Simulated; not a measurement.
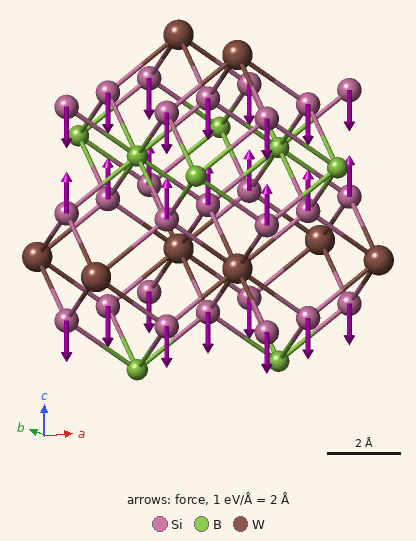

Starting geometry of solid Si4BW (a generated structure, set up in P4/mmm) (coarse preliminary run) with the computed forces as purple arrows. Style: ball-and-stick. Shown: the atoms within 5.8 Å of the atom that moves most (axes of the cell of the calculation), slightly off an axis.

Level of theory: DFT PBE, scalar-relativistic, plane waves, PAW. Set-up: plane-wave cutoff 420 eV; k-point mesh 4 × 4 × 4; occupations gaussian; smearing width 0.1 eV; no spin polarisation; cell and atoms relaxed; force threshold 0.04 eV/Å; at most 70 steps.

Question: Is this structure relaxed? If not, where do the atoms go?

Answer: It isn't relaxed: the largest force vector, on Si atoms, is 0.58 eV/Å. The atoms end up moving mostly along the starting forces (cosine between the two patterns 1.00). The largest moves relative to the cell, 0.21 Å, are those of Si atoms. B and W stay in place. Cell: a = b 4.238 → 3.733 Å (−11.9 %), c 5.976 → 5.982 Å (+0.1 %). Volume −22.4 %. Among the contacts that change: Si–Si 3.000 → 3.431 Å, Si–Si 2.977 → 2.551 Å, Si–Si 2.997 → 2.640 Å, B–Si 2.589 → 2.261 Å. Bond angles that change, for instance: W–Si–W 109.4° → 94.8°. The space group stays P4/mmm (No. 123). After 6 accepted moves (8 points after the start) the energy has fallen by 1.874 eV per cell of the calculation. Largest force component: 0.58 eV/Å at the start, 0.0091 eV/Å at the end. The pressure goes from −16.59 to −0.07 GPa. The line search rejected the trial step at point 5 of the run, counted from 0. The SCF was repeated once at an unchanged geometry on a basis and grid sized afresh for the cell, which shifted the energy by 2.7 meV per cell of the calculation at most.

Limits of the set-up: the k-point mesh may be coarse for a cell with partly filled bands.

Time and hardware: the PBE cell relaxation behind this (6 atoms in its input) took 48 s on one thread of AMD EPYC (Zen 3), with a peak memory of 0.41 GiB. The command was `dft run input.yaml --threads 1 --pin off --max-ram 2560MiB --backend cpu --events-out ev --progress --plain --runs-dir out`. The host was shared, and the program was a development build.
